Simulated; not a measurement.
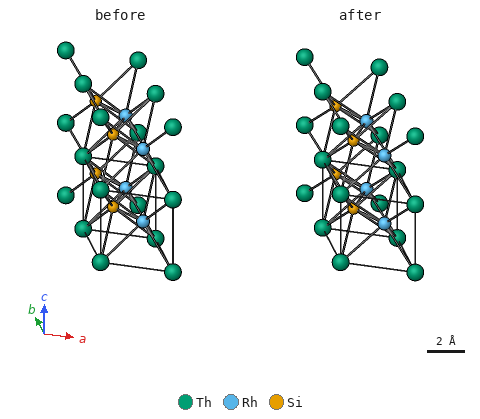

The structure of a crystal of ThSiRh (built on the BaPtSb type) (coarse preliminary run) before (left) and after (right) a relaxation, at one scale.

The picture is a ball-and-stick view of the cell of the calculation, repeated 1 × 2 × 2 with one cell outlined, seen from a free direction.

Level of theory: DFT PBE, scalar-relativistic, plane waves, PAW.

Input file:
```yaml
crystal:
  lattice:
    - [4.1628403026, 0.0, 0.0]
    - [-2.0814201513, 3.6051254539, 0.0]
    - [0.0, 0.0, 4.4832000083]
  atoms:
    - { symbol: Th, position: [0.0, 0.0, 0.0] }
    - { symbol: Rh, position: [0.6666666667, 0.3333333333, 0.5] }
    - { symbol: Si, position: [0.3333333333, 0.6666666667, 0.5] }
basis:
  ecutwfc: 420
  ecutrho_ratio: 4
kpoints:
  mp_grid: { grid: [6, 6, 4] }
hamiltonian:
  xc: pbe
scf:
  occupations: { method: gaussian, width: 0.05 }
output:
  forces: true
  stress: true
  eigenvalues: true
relax:
  f_tol: 0.04
  max_steps: 40
  cell: { stress_tol: 0.4, fix: [volume] }
```

Describe what moved and what it gained.

The atoms keep their places relative to the cell (all moves are under 0.005 Å). The drawn cell changes at constant volume: a = b 4.163 → 4.296 Å (+3.2 %), c 4.483 → 4.209 Å (−6.1 %). Among the contacts that change: Rh2–Si3 2.403 → 2.480 Å, Th1–Si3 3.287 → 3.253 Å, Th1–Rh2 3.287 → 3.253 Å. The space group stays P-6m2 (No. 187). Over 2 accepted moves (3 points after the start) the energy falls by 26.2 meV per atom. All forces vanish by symmetry, so only the cell relaxes. The pressure goes from −6.82 to −8.05 GPa. At 1 point the geometry stayed and the basis and grid were re-selected for the new cell (energy shift of 0.1 meV per atom at most each time). The run took roughly 25 core-seconds on a shared host.
